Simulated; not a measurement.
**C₃H₆GeO: nudged elastic band (part 2 of 2)**

Continued. System: C₃H₆GeO. Method: RKS B3LYP-D4/def2-SVP. It belongs to a series of runs on one base structure; here: band between the two ends.

Geometry of the input (Å):
```
C  -0.0652  1.7410  2.1226
C  0.3131  0.6589  1.7223
O  0.7219  -0.4919  1.2983
Ge -0.0977  -1.2698  -0.1649
C  0.0841  -0.0085  -1.6375
H  -0.3859  2.6912  2.4983
H  0.7019  -2.5718  -0.3229
H  -1.5598  -1.5175  0.2546
H  -0.3450  0.9588  -1.3378
H  1.1459  0.1313  -1.8854
H  -0.4480  -0.3789  -2.5269
```

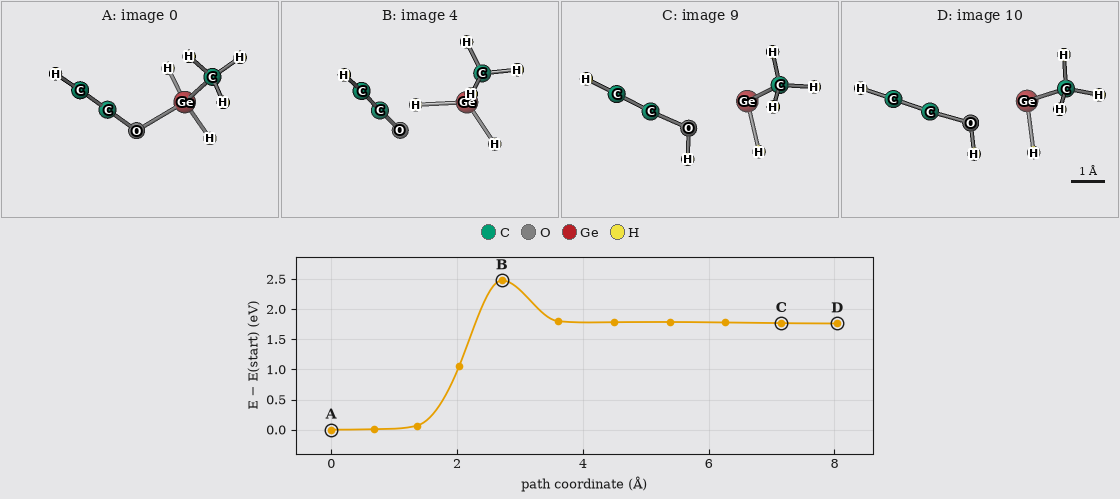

*Images of the last band (counted from 0; ball-and-stick, seen at a tilt) above the energy along the path; the line is a cubic interpolation that uses the forces.*

The highest image is number 4, 2.477 eV above the start and 0.715 eV above the end (the climbing image); the end lies 1.763 eV above the start. The path is 8.04 Å long. The band converged in 25 iterations.

```
Total energy: -61760.39746167 eV, -2269.6527440153 hartree
Atom 0 at     0.062901     1.698415     1.889534 Å, force     0.004909     0.000375    -0.018852 eV/Å
Atom 1 at     0.097068     0.488209     1.767207 Å, force    -0.014012     0.008010     0.000938 eV/Å
Atom 2 at     0.123432    -0.789119     1.603937 Å, force     0.011456    -0.010181     0.002840 eV/Å
Atom 3 at    -0.429984    -1.518493    -0.523697 Å, force    -0.005679    -0.000158     0.009478 eV/Å
Atom 4 at     0.023522     0.063310    -1.601324 Å, force     0.009914    -0.013801    -0.008774 eV/Å
Atom 5 at     0.051325     2.759297     2.037318 Å, force     0.001436    -0.000066     0.011631 eV/Å
Atom 6 at     0.722270    -2.541550    -0.789394 Å, force     0.000783     0.001468    -0.003846 eV/Å
Atom 7 at    -0.975379    -1.302888     1.028843 Å, force    -0.002832    -0.000032     0.001918 eV/Å
Atom 8 at    -0.772226     0.817772    -1.558591 Å, force    -0.003934     0.005335     0.000739 eV/Å
Atom 9 at     0.949815     0.495469    -1.186441 Å, force    -0.003945     0.004861     0.005381 eV/Å
Atom 10 at     0.212558    -0.227522    -2.646692 Å, force     0.001903     0.004189    -0.001453 eV/Å
Dipole moment:    -0.156689    -0.111336    -0.609763 e Å
this run last wrote the band of iteration 25 to [file]
```

The last band as extended XYZ (Å, eV, eV/Å)
```
11
Properties=species:S:1:pos:R:3:forces:R:3 image=0 energy=-61762.87463
C    -0.0652    1.7410    2.1226    0.0026  -0.0174  -0.0151
C     0.3131    0.6589    1.7223    0.0020  -0.0064   0.0012
O     0.7219   -0.4919    1.2983   -0.0058   0.0023   0.0001
Ge   -0.0977   -1.2698   -0.1649   -0.0109   0.0056   0.0043
C     0.0841   -0.0085   -1.6375    0.0028  -0.0027   0.0008
H    -0.3859    2.6912    2.4983    0.0012   0.0067   0.0034
H     0.7019   -2.5718   -0.3229    0.0029   0.0093   0.0081
H    -1.5598   -1.5175    0.2546    0.0067  -0.0033  -0.0023
H    -0.3450    0.9588   -1.3378   -0.0026   0.0037   0.0010
H     1.1459    0.1313   -1.8854    0.0059   0.0009  -0.0012
H    -0.4480   -0.3789   -2.5269   -0.0050   0.0012  -0.0003
11
Properties=species:S:1:pos:R:3:forces:R:3 image=1 energy=-61762.86664
C     0.0361    1.7560    2.0202    0.0032   0.0020   0.0046
C     0.3077    0.6147    1.7077   -0.0098  -0.0023  -0.0059
O     0.6015   -0.5968    1.3657   -0.0004   0.0096  -0.0027
Ge   -0.1410   -1.3117   -0.1695    0.0038  -0.0028   0.0047
C     0.0559    0.0379   -1.5598    0.0032  -0.0011  -0.0024
H    -0.1872    2.7603    2.3177   -0.0019  -0.0001   0.0113
H     0.7063   -2.5769   -0.3708    0.0027   0.0009   0.0063
H    -1.6058   -1.6374    0.1806   -0.0007  -0.0006  -0.0067
H    -0.6040    0.8907   -1.3471    0.0069   0.0037   0.0053
H     1.0971    0.3913   -1.5813    0.0054  -0.0076  -0.0132
H    -0.2011   -0.3853   -2.5427   -0.0124  -0.0016  -0.0014
11
Properties=species:S:1:pos:R:3:forces:R:3 image=2 energy=-61762.80959
C     0.0903    1.7233    1.9205    0.0475   0.0150   0.0186
C     0.3150    0.5523    1.6904    0.0580   0.0108  -0.0375
O     0.5552   -0.6839    1.3988    0.1283   0.0432  -0.0393
Ge   -0.2004   -1.3259   -0.1689    0.0310   0.0477   0.0696
C     0.0368    0.0756   -1.5095   -0.0022  -0.0143   0.0305
H    -0.0563    2.7623    2.1336   -0.0442  -0.0014   0.0473
H     0.6199   -2.5844   -0.4998   -0.0217  -0.0143   0.1111
H    -1.6217   -1.6251    0.3262   -0.1513  -0.0729  -0.2380
H    -0.7800    0.8094   -1.4945   -0.0124  -0.0159   0.0361
H     0.9750    0.5922   -1.2571    0.0098   0.0413  -0.0374
H     0.1314   -0.3529   -2.5189   -0.0428  -0.0391   0.0390
11
Properties=species:S:1:pos:R:3:forces:R:3 image=3 energy=-61761.81894
C     0.0473    1.7043    1.8909   -0.0169   0.0117   0.0056
C     0.1761    0.5045    1.7257    0.3685   0.0845  -0.1766
O     0.3503   -0.7436    1.4877    0.9905   0.1556  -0.4951
Ge   -0.2578   -1.3782   -0.2784    0.6934   0.5680   1.0349
C     0.0268    0.0696   -1.5656   -0.0346   0.0292   0.1448
H     0.0166    2.7620    2.0514   -0.1001   0.0078   0.0668
H     0.6588   -2.5542   -0.7049   -0.2601  -0.0445   0.3100
H    -1.3523   -1.5028    0.7554   -1.4858  -0.8192  -1.0736
H    -0.7648    0.8272   -1.5521   -0.0326   0.0355   0.0506
H     0.9579    0.5270   -1.1911   -0.0141   0.1442  -0.0475
H     0.2064   -0.2727   -2.5984   -0.1083  -0.1727   0.1802
11
Properties=species:S:1:pos:R:3:forces:R:3 image=4 energy=-61760.39720
C     0.0629    1.6984    1.8895    0.0049   0.0004  -0.0189
C     0.0971    0.4882    1.7672   -0.0140   0.0080   0.0009
O     0.1234   -0.7891    1.6039    0.0115  -0.0102   0.0028
Ge   -0.4300   -1.5185   -0.5237   -0.0057  -0.0002   0.0095
C     0.0235    0.0633   -1.6013    0.0099  -0.0138  -0.0088
H     0.0513    2.7593    2.0373    0.0014  -0.0001   0.0116
H     0.7223   -2.5415   -0.7894    0.0008   0.0015  -0.0038
H    -0.9754   -1.3029    1.0288   -0.0028   0.0000   0.0019
H    -0.7722    0.8178   -1.5586   -0.0039   0.0053   0.0007
H     0.9498    0.4955   -1.1864   -0.0039   0.0049   0.0054
H     0.2126   -0.2275   -2.6467    0.0019   0.0042  -0.0015
11
Properties=species:S:1:pos:R:3:forces:R:3 image=5 energy=-61761.07216
C     0.1083    1.6694    1.8880   -0.0307  -0.0080  -0.0020
C    -0.0005    0.4811    1.7040    0.0049   0.0022  -0.0006
O    -0.0745   -0.8115    1.4671   -0.0569   0.0002  -0.0417
Ge   -0.5576   -1.6837   -0.8015   -0.0069  -0.0332  -0.0635
C     0.0318    0.0418   -1.6456   -0.0017  -0.0079  -0.0014
H     0.1814    2.7261    2.0552    0.0357   0.0001   0.0052
H     0.8772   -2.3888   -0.8702    0.0331   0.0329  -0.0115
H    -0.9433   -1.1651    1.7303    0.0061   0.0134   0.1442
H    -0.7496    0.8138   -1.5828    0.0078  -0.0012  -0.0116
H     0.9663    0.4300   -1.2105    0.0001  -0.0132  -0.0043
H     0.2258   -0.1704   -2.7131    0.0085   0.0147  -0.0129
11
Properties=species:S:1:pos:R:3:forces:R:3 image=6 energy=-61761.09086
C     0.0029    1.6958    1.9467    0.0082  -0.0034  -0.0465
C    -0.0103    0.5156    1.6919   -0.0033  -0.0062   0.0084
O    -0.0022   -0.7549    1.3515   -0.0045   0.0088   0.0067
Ge   -0.8126   -1.5527   -0.8459    0.0255   0.0072  -0.0017
C     0.0536    0.0441   -1.7184    0.0017  -0.0045   0.0050
H     0.0160    2.7462    2.1633   -0.0016  -0.0111   0.0243
H     0.5318   -2.4348   -0.8694   -0.0051  -0.0032  -0.0004
H    -0.3838   -1.3118    2.0506   -0.0050   0.0097   0.0063
H    -0.5981    0.9304   -1.7034   -0.0023  -0.0003  -0.0002
H     1.0289    0.2956   -1.2725   -0.0076  -0.0020   0.0021
H     0.2391   -0.2305   -2.7737   -0.0059   0.0051  -0.0041
11
Properties=species:S:1:pos:R:3:forces:R:3 image=7 energy=-61761.08756
C    -0.0908    1.7135    2.1365    0.0018  -0.0003   0.0010
C     0.0223    0.5744    1.7529   -0.0149   0.0022  -0.0190
O     0.1432   -0.6373    1.2577    0.0081   0.0073   0.0176
Ge   -0.9851   -1.3906   -0.7978    0.0139   0.0045  -0.0050
C     0.0571   -0.0017   -1.8230   -0.0082  -0.0029  -0.0025
H    -0.1896    2.7230    2.4850    0.0025  -0.0036   0.0035
H     0.2183   -2.4630   -0.8013   -0.0064  -0.0025   0.0023
H     0.1316   -1.3138    1.9552    0.0022  -0.0051  -0.0037
H    -0.4584    0.9707   -1.8328    0.0064  -0.0015   0.0004
H     1.0830    0.1259   -1.4441   -0.0029  -0.0005   0.0002
H     0.1337   -0.3582   -2.8675   -0.0024   0.0024   0.0052
11
Properties=species:S:1:pos:R:3:forces:R:3 image=8 energy=-61761.09557
C    -0.1432    1.7105    2.3945   -0.0052   0.0051  -0.0089
C     0.0309    0.6540    1.8368   -0.0052  -0.0036   0.0125
O     0.1964   -0.4599    1.1619    0.0053  -0.0021  -0.0117
Ge   -1.0862   -1.2642   -0.7599   -0.0114   0.0068   0.0004
C     0.0418   -0.0894   -1.9510    0.0047  -0.0078  -0.0009
H    -0.2963    2.6484    2.8914    0.0018  -0.0033   0.0120
H     0.0292   -2.4279   -0.6456    0.0018   0.0055   0.0019
H     0.5456   -1.1820    1.7101    0.0056   0.0057   0.0014
H    -0.3900    0.9185   -2.0492    0.0008  -0.0018  -0.0012
H     1.0865   -0.0122   -1.6128    0.0018  -0.0020  -0.0034
H     0.0506   -0.5530   -2.9553    0.0000  -0.0024  -0.0023
11
Properties=species:S:1:pos:R:3:forces:R:3 image=9 energy=-61761.10687
C    -0.1906    1.6732    2.6437   -0.0033   0.0028  -0.0014
C     0.0520    0.7434    1.9129    0.0015  -0.0026   0.0048
O     0.2877   -0.2273    1.0605    0.0003   0.0039  -0.0020
Ge   -1.1407   -1.1075   -0.7199   -0.0002   0.0023  -0.0002
C     0.0430   -0.1970   -2.0778    0.0008  -0.0019  -0.0009
H    -0.4041    2.4968    3.2966   -0.0003  -0.0028   0.0066
H    -0.1119   -2.3336   -0.4776   -0.0018   0.0014   0.0020
H     0.7526   -0.9775    1.4676    0.0020   0.0023  -0.0029
H    -0.3180    0.8164   -2.3112    0.0012  -0.0006  -0.0031
H     1.0979   -0.1487   -1.7669    0.0000  -0.0021  -0.0019
H    -0.0026   -0.7954   -3.0071   -0.0003  -0.0027  -0.0010
11
Properties=species:S:1:pos:R:3:forces:R:3 image=10 energy=-61761.11210
C    -0.2254    1.5875    2.8561    0.0004  -0.0002   0.0037
C     0.0681    0.8304    1.9629    0.0001  -0.0034  -0.0154
O     0.3579    0.0521    0.9443    0.0009   0.0019   0.0118
Ge   -1.1801   -0.9233   -0.7058   -0.0024  -0.0008  -0.0015
C     0.0593   -0.3062   -2.1753   -0.0002   0.0011   0.0006
H    -0.4843    2.2546    3.6549    0.0000   0.0000   0.0009
H    -0.2387   -2.1789   -0.2964    0.0007   0.0009   0.0009
H     0.8543   -0.7391    1.2165   -0.0004   0.0009  -0.0013
H    -0.2345    0.6813   -2.5629    0.0006  -0.0002  -0.0003
H     1.1173   -0.2795   -1.8716    0.0002   0.0002  -0.0004
H    -0.0286   -1.0360   -3.0020    0.0000  -0.0003   0.0011
```

Summary

```csv
quantity,value
outcome,converged
"highest image above the start",2.477 eV
"highest image above the end",0.715 eV
wall time,14 min (CPU time 26 min)
peak memory,0.3 GiB
```

Whether the highest image is a saddle point, and of what order, was not checked.

Hardware: 2 threads of Arm Neoverse V1. The host was shared with other jobs. The program was a development build.
